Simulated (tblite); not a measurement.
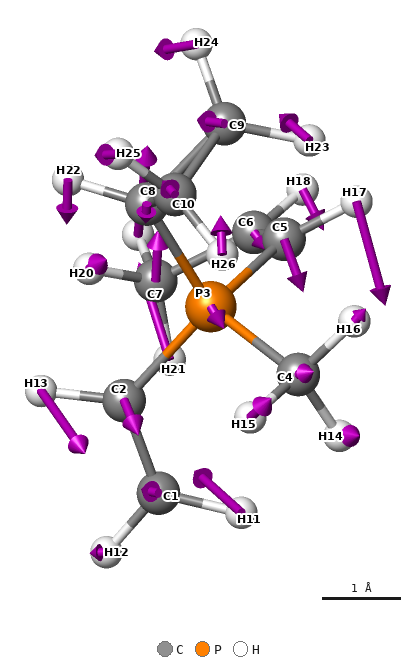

A relaxation of C9H16P (charge +1). The starting structure is drawn; purple arrows show the displacements, at their true length. The two geometries are superimposed by the best rigid fit.

Style: ball-and-stick. Shown from a free direction.

These are results of GFN2-xTB geometry optimisation, gas phase in tblite 0.8.0, not measurements. 

### Which element moves most?

Hydrogen: up to 1.62 Å, against 0.73 Å for carbon.

### What happened in the run?

After 259 geometry steps the energy has fallen by 75.3 kJ/mol. The largest move after the best rigid fit is that of an H atom, 1.62 Å. Largest moves by element: H 1.62 Å, C 0.73 Å, P 0.36 Å. Near-neighbour distances that change, for instance: C–P 1.752 → 1.801 Å, C–H 1.130 → 1.081 Å, C–C 1.354 → 1.324 Å, C–H 1.109 → 1.079 Å. Among the angles between lasting bonds that change: P–C–H 125.1° → 114.2°, C–P–C 104.7° → 113.1°, C–C–H 113.8° → 122.3°. Among other motions, torsion angles change about C–P by about 65°, C–P by about 45°, C–C by about 45°. Cost: 2.8 s on 1 thread of Intel(R) Xeon(R) Platinum 8488C (shared host).
